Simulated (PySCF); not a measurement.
# CH3···C3H3: magnetic exchange

Wanted: magnetic exchange for CH3···C3H3.

Computed with PySCF 2.14.0 and routines of our own; the level stands in each step. Atoms count from 0.

## (1) The system as given

10 atoms, charge 0, high-spin multiplicity 3; geometry from: GFN2-xTB fragments, placed rigidly.

The system (radical pair): CH3···C3H3. The radical centres are 2.97 Å apart, face to face; the spin sites are atoms 0, 1, 2, 3 (1 unpaired) and atoms 4, 5, 6, 7, 8, 9 (1 unpaired).

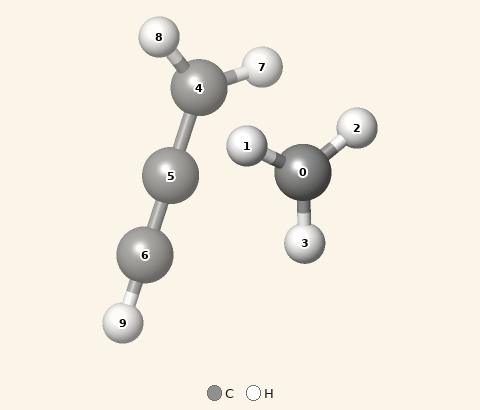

The starting geometry (carbon grey, hydrogen white).

## (2) Magnetic exchange: CASSCF and SC-NEVPT2/def2-SVP (2,2)

What the job is given:

```
{"job": {"kind": "cas", "basis": "def2-SVP", "active": "magnetic", "zfs": true}, "charge": 0, "high_spin_multiplicity": 3, "spin_sites": [[[0, 1, 2, 3], 1], [[4, 5, 6, 7, 8, 9], 1]]}
C      0.138400     0.322400    -1.732800
H      0.790300    -0.522800    -1.733000
H      0.544400     1.309600    -1.733000
H     -0.919700     0.180500    -1.733000
C      0.838400     0.322400     1.155200
C     -0.332100    -0.354100     1.154900
C     -1.388300    -0.963400     1.155300
H      0.849700     1.397200     1.155400
H      1.775100    -0.204700     1.155400
H     -2.296300    -1.487200     1.155400
```

Level: CASSCF and SC-NEVPT2/def2-SVP spin states, gas phase.

Run with:

```bash
> OMP_NUM_THREADS=1 python exch_run.py task.json out
```

This one command runs all jobs of the session in turn.

Output:

```text
start orbitals: natural orbitals of the high-spin HF determinant (converged)
active space: 2 electrons in 2 orbitals, 14 closed; orbitals optimised for multiplicities 3 1
macro   0  E = -154.6652300464  dE =  0.000e+00  |g| = 9.492e-02
macro   1  E = -154.6680510714  dE = -2.821e-03  |g| = 4.031e-02
macro   2  E = -154.6693397278  dE = -1.289e-03  |g| = 3.724e-02
macro   3  E = -154.6703499960  dE = -1.010e-03  |g| = 4.216e-02
macro   4  E = -154.6708194029  dE = -4.694e-04  |g| = 2.667e-02
macro   5  E = -154.6709937751  dE = -1.744e-04  |g| = 8.898e-03
macro   6  E = -154.6710045782  dE = -1.080e-05  |g| = 3.801e-03
macro   7  E = -154.6710079589  dE = -3.381e-06  |g| = 1.747e-03
macro   8  E = -154.6710090731  dE = -1.114e-06  |g| = 7.539e-04
macro   9  E = -154.6710092666  dE = -1.935e-07  |g| = 4.037e-04
macro  10  E = -154.6710093044  dE = -3.788e-08  |g| = 7.800e-05
CASSCF converged, mean energy = -154.6710093044
2S+1 = 3  root 0  E(CAS) = -154.66743400  E(NEVPT2) = -155.17702733  occupations 1.000 1.000
2S+1 = 1  root 0  E(CAS) = -154.67458461  E(NEVPT2) = -155.18533990  occupations 1.340 0.660
2S+1 = 1  root 1  E(CAS) = -154.37731993  E(NEVPT2) = -155.04554510  occupations 1.974 0.026
2S+1 = 1  root 2  E(CAS) = -154.31358101  E(NEVPT2) = -155.01236563  occupations 1.986 0.014
D(spin-spin) = -0.1131 cm-1, E/D = 0.048
D(spin-orbit) = 0.0000 cm-1, D(total) = -0.1131 cm-1, E/D = 0.048
```

Run time: 1.6 s. Hardware: 1 thread of AMD EPYC 9R14, shared host.

From this job:

| quantity | value |
| --- | --- |
| J (CASSCF) | -785 cm⁻¹ |
| J (NEVPT2) | -912 cm⁻¹ |
| low less high spin (NEVPT2) | -5.2 kcal/mol |
| diradical index y0 | 0.66 |
| zero-field D | -0.113 cm⁻¹ |

Mulliken spin populations of the high-spin state:

| atom | value (e) |
| --- | --- |
| C0 | 0.98 |
| H1 | 0.01 |
| H2 | 0.01 |
| H3 | 0.01 |
| C4 | 0.82 |
| C5 | 0.00 |
| C6 | 0.17 |
| H7 | 0.01 |
| H8 | 0.01 |
| H9 | 0.00 |

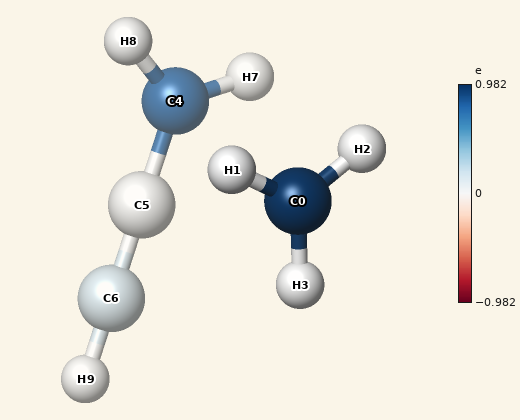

Mulliken spin populations of the high-spin state, as colours on the atoms.

## (3) Magnetic exchange: HF/def2-SVP

The job, as its differences from that of step 2:

```diff
@@ -1,2 +1,2 @@
-{"job": {"kind": "cas", "basis": "def2-SVP", "active": "magnetic", "zfs": true}, "charge": 0, "high_spin_multiplicity": 3, "spin_sites": [[[0, 1, 2, 3], 1], [[4, 5, 6, 7, 8, 9], 1]]}
+{"job": {"kind": "bs", "xc": "HF", "basis": "def2-SVP", "rks": true}, "charge": 0, "high_spin_multiplicity": 3, "spin_sites": [[[0, 1, 2, 3], 1], [[4, 5, 6, 7, 8, 9], 1]]}
 C      0.138400     0.322400    -1.732800
```

With the program's defaults for keys left out, this is: HF/def2-SVP high-spin, broken-symmetry and restricted single points, gas phase.

Output:

```text
high-spin state, multiplicity 3
final grid: 77064 points
cycle   1  E = -154.6145755233  dE =  3.262e-01  |g| = 2.637e-01  |ddm| = 2.141e+00
cycle   2  E = -154.6738411735  dE = -5.927e-02  |g| = 8.770e-02  |ddm| = 3.893e-01
cycle   3  E = -154.6832560105  dE = -9.415e-03  |g| = 4.199e-02  |ddm| = 1.862e-01
cycle   4  E = -154.6858558564  dE = -2.600e-03  |g| = 2.521e-02  |ddm| = 6.837e-02
cycle   5  E = -154.6874998248  dE = -1.644e-03  |g| = 1.554e-02  |ddm| = 6.460e-02
cycle   6  E = -154.6881723470  dE = -6.725e-04  |g| = 9.797e-03  |ddm| = 4.454e-02
cycle   7  E = -154.6885071640  dE = -3.348e-04  |g| = 8.020e-03  |ddm| = 2.708e-02
cycle   8  E = -154.6889239030  dE = -4.167e-04  |g| = 5.926e-03  |ddm| = 4.042e-02
cycle   9  E = -154.6893196253  dE = -3.957e-04  |g| = 2.184e-03  |ddm| = 7.127e-02
cycle  10  E = -154.6893478121  dE = -2.819e-05  |g| = 8.836e-04  |ddm| = 1.613e-02
cycle  11  E = -154.6893514276  dE = -3.616e-06  |g| = 3.539e-04  |ddm| = 5.806e-03
cycle  12  E = -154.6893518471  dE = -4.195e-07  |g| = 1.598e-04  |ddm| = 1.354e-03
cycle  13  E = -154.6893519354  dE = -8.826e-08  |g| = 7.629e-05  |ddm| = 5.354e-04
cycle  14  E = -154.6893519568  dE = -2.143e-08  |g| = 3.515e-05  |ddm| = 2.675e-04
cycle  15  E = -154.6893519609  dE = -4.065e-09  |g| = 1.614e-05  |ddm| = 1.166e-04
converged SCF energy = -154.6893519609

broken-symmetry state, M_S = 0, start: spins of the second site flipped
final grid: 77064 points
cycle   1  E = -154.6803289326  dE = -1.881e-02  |g| = 5.607e-02  |ddm| = 1.908e-01
cycle   2  E = -154.6854127567  dE = -5.084e-03  |g| = 3.492e-02  |ddm| = 9.443e-02
cycle   3  E = -154.6886567021  dE = -3.244e-03  |g| = 1.809e-02  |ddm| = 1.031e-01
cycle   4  E = -154.6895280547  dE = -8.714e-04  |g| = 1.314e-02  |ddm| = 4.666e-02
cycle   5  E = -154.6900808331  dE = -5.528e-04  |g| = 9.415e-03  |ddm| = 3.739e-02
cycle   6  E = -154.6905214857  dE = -4.407e-04  |g| = 7.585e-03  |ddm| = 3.608e-02
cycle   7  E = -154.6911000188  dE = -5.785e-04  |g| = 4.111e-03  |ddm| = 7.143e-02
cycle   8  E = -154.6912457274  dE = -1.457e-04  |g| = 2.010e-03  |ddm| = 3.914e-02
cycle   9  E = -154.6912652372  dE = -1.951e-05  |g| = 1.121e-03  |ddm| = 1.058e-02
cycle  10  E = -154.6912716801  dE = -6.443e-06  |g| = 5.899e-04  |ddm| = 6.040e-03
cycle  11  E = -154.6912733699  dE = -1.690e-06  |g| = 2.055e-04  |ddm| = 3.393e-03
cycle  12  E = -154.6912735030  dE = -1.331e-07  |g| = 8.474e-05  |ddm| = 7.358e-04
cycle  13  E = -154.6912735229  dE = -1.985e-08  |g| = 3.660e-05  |ddm| = 4.278e-04
cycle  14  E = -154.6912735247  dE = -1.820e-09  |g| = 1.958e-05  |ddm| = 1.571e-04
converged SCF energy = -154.6912735247

<S^2> high spin = 2.2213, broken symmetry = 1.1990
E(HS) - E(BS) = 421.73 cm-1
J_noodleman = -421.73 cm-1
J_unprojected = -210.87 cm-1
J_yamaguchi = -412.55 cm-1

restricted closed-shell singlet
final grid: 77064 points
cycle   1  E = -154.5346540735  dE = -6.071e-03  |g| = 3.854e-01  |ddm| = 7.116e-01
cycle   2  E = -154.5239372926  dE =  1.072e-02  |g| = 4.089e-01  |ddm| = 7.608e-01
cycle   3  E = -154.5795888625  dE = -5.565e-02  |g| = 4.394e-02  |ddm| = 4.238e-01
cycle   4  E = -154.5808293090  dE = -1.240e-03  |g| = 2.028e-02  |ddm| = 1.354e-01
cycle   5  E = -154.5810505175  dE = -2.212e-04  |g| = 1.122e-02  |ddm| = 4.185e-02
cycle   6  E = -154.5811631151  dE = -1.126e-04  |g| = 4.464e-03  |ddm| = 3.398e-02
cycle   7  E = -154.5811864320  dE = -2.332e-05  |g| = 1.409e-03  |ddm| = 1.651e-02
cycle   8  E = -154.5811892988  dE = -2.867e-06  |g| = 5.845e-04  |ddm| = 5.675e-03
cycle   9  E = -154.5811897764  dE = -4.776e-07  |g| = 2.258e-04  |ddm| = 2.258e-03
cycle  10  E = -154.5811898243  dE = -4.793e-08  |g| = 5.852e-05  |ddm| = 8.076e-04
cycle  11  E = -154.5811898281  dE = -3.826e-09  |g| = 1.729e-05  |ddm| = 2.406e-04
converged SCF energy = -154.5811898281
```

Wall time 0.9 s (1 thread of AMD EPYC 9R14, shared host).

The high-spin determinant is itself spin-contaminated (⟨S²⟩ 2.22 against 2.00), which the projection doesn't allow for.

Key values:

| quantity | value |
| --- | --- |
| J (Yamaguchi) | -413 cm⁻¹ |
| low less high spin, projected | -2.6 kcal/mol |
| closed shell less high spin (no spin gap: the broken-symmetry state lies far lower) | 67.9 kcal/mol |

## (4) Magnetic exchange: PBE0/def2-SVP

The job, as its differences from that of step 3:

```diff
@@ -1,2 +1,2 @@
-{"job": {"kind": "bs", "xc": "HF", "basis": "def2-SVP", "rks": true}, "charge": 0, "high_spin_multiplicity": 3, "spin_sites": [[[0, 1, 2, 3], 1], [[4, 5, 6, 7, 8, 9], 1]]}
+{"job": {"kind": "bs", "xc": "PBE0", "grid": 1, "basis": "def2-SVP", "rks": true}, "charge": 0, "high_spin_multiplicity": 3, "spin_sites": [[[0, 1, 2, 3], 1], [[4, 5, 6, 7, 8, 9], 1]]}
 C      0.138400     0.322400    -1.732800
```

Method: PBE0/def2-SVP high-spin, broken-symmetry and restricted single points, gas phase.

Output:

```text
high-spin state, multiplicity 3
final grid: 35552 points
cycle   1  E = -155.5113213957  dE = -1.683e-02  |g| = 5.145e-02  |ddm| = 4.723e-01
cycle   2  E = -155.5134357758  dE = -2.114e-03  |g| = 4.266e-02  |ddm| = 1.117e-01
cycle   3  E = -155.5146107572  dE = -1.175e-03  |g| = 1.847e-02  |ddm| = 5.150e-02
cycle   4  E = -155.5149462961  dE = -3.355e-04  |g| = 1.533e-02  |ddm| = 3.308e-02
cycle   5  E = -155.5153138297  dE = -3.675e-04  |g| = 3.103e-03  |ddm| = 4.200e-02
cycle   6  E = -155.5153394592  dE = -2.563e-05  |g| = 2.158e-03  |ddm| = 1.033e-02
cycle   7  E = -155.5153481597  dE = -8.701e-06  |g| = 7.013e-04  |ddm| = 6.394e-03
cycle   8  E = -155.5153493884  dE = -1.229e-06  |g| = 3.322e-04  |ddm| = 2.767e-03
cycle   9  E = -155.5153494964  dE = -1.080e-07  |g| = 7.380e-05  |ddm| = 7.179e-04
cycle  10  E = -155.5153495020  dE = -5.620e-09  |g| = 1.701e-05  |ddm| = 1.537e-04
converged SCF energy = -155.5153495020

broken-symmetry state, M_S = 0, start: spins of the second site flipped
final grid: 35552 points
cycle   1  E = -155.5181728541  dE = -1.029e-02  |g| = 2.579e-02  |ddm| = 2.071e-01
cycle   2  E = -155.5187225877  dE = -5.497e-04  |g| = 3.053e-02  |ddm| = 7.099e-02
cycle   3  E = -155.5192383124  dE = -5.157e-04  |g| = 1.337e-02  |ddm| = 3.565e-02
cycle   4  E = -155.5193934575  dE = -1.551e-04  |g| = 6.798e-03  |ddm| = 2.286e-02
cycle   5  E = -155.5194341602  dE = -4.070e-05  |g| = 1.691e-03  |ddm| = 1.066e-02
cycle   6  E = -155.5194437420  dE = -9.582e-06  |g| = 9.613e-04  |ddm| = 6.626e-03
cycle   7  E = -155.5194459434  dE = -2.201e-06  |g| = 4.518e-04  |ddm| = 2.961e-03
cycle   8  E = -155.5194466380  dE = -6.945e-07  |g| = 1.277e-04  |ddm| = 2.375e-03
cycle   9  E = -155.5194466680  dE = -3.002e-08  |g| = 3.831e-05  |ddm| = 4.501e-04
cycle  10  E = -155.5194466707  dE = -2.681e-09  |g| = 1.545e-05  |ddm| = 1.110e-04
converged SCF energy = -155.5194466707

<S^2> high spin = 2.0322, broken symmetry = 0.9501
E(HS) - E(BS) = 899.22 cm-1
J_noodleman = -899.22 cm-1
J_unprojected = -449.61 cm-1
J_yamaguchi = -831.02 cm-1

restricted closed-shell singlet
final grid: 35552 points
cycle   1  E = -155.4483759030  dE =  3.078e-02  |g| = 3.206e-01  |ddm| = 4.589e-01
cycle   2  E = -155.1029627936  dE =  3.454e-01  |g| = 9.694e-01  |ddm| = 1.297e+00
cycle   3  E = -155.4796231721  dE = -3.767e-01  |g| = 1.269e-01  |ddm| = 1.101e+00
cycle   4  E = -155.4788193542  dE =  8.038e-04  |g| = 1.307e-01  |ddm| = 2.825e-01
cycle   5  E = -155.4851986524  dE = -6.379e-03  |g| = 1.955e-02  |ddm| = 1.577e-01
cycle   6  E = -155.4852959144  dE = -9.726e-05  |g| = 2.063e-03  |ddm| = 1.829e-02
cycle   7  E = -155.4852954463  dE =  4.681e-07  |g| = 2.089e-03  |ddm| = 5.502e-03
cycle   8  E = -155.4852970248  dE = -1.579e-06  |g| = 6.768e-04  |ddm| = 1.724e-03
cycle   9  E = -155.4852972051  dE = -1.803e-07  |g| = 1.325e-04  |ddm| = 6.553e-04
cycle  10  E = -155.4852972116  dE = -6.533e-09  |g| = 4.157e-05  |ddm| = 2.082e-04
converged SCF energy = -155.4852972116
```

It took 3.8 s on 1 thread of AMD EPYC 9R14, shared host; peak memory 0.31 GiB.

Key values:

| quantity | value |
| --- | --- |
| J (Yamaguchi) | -831 cm⁻¹ |
| low less high spin, projected | -4.8 kcal/mol |
| closed shell less high spin (no spin gap: the broken-symmetry state lies far lower) | 18.9 kcal/mol |

[end of part 1 of 2]
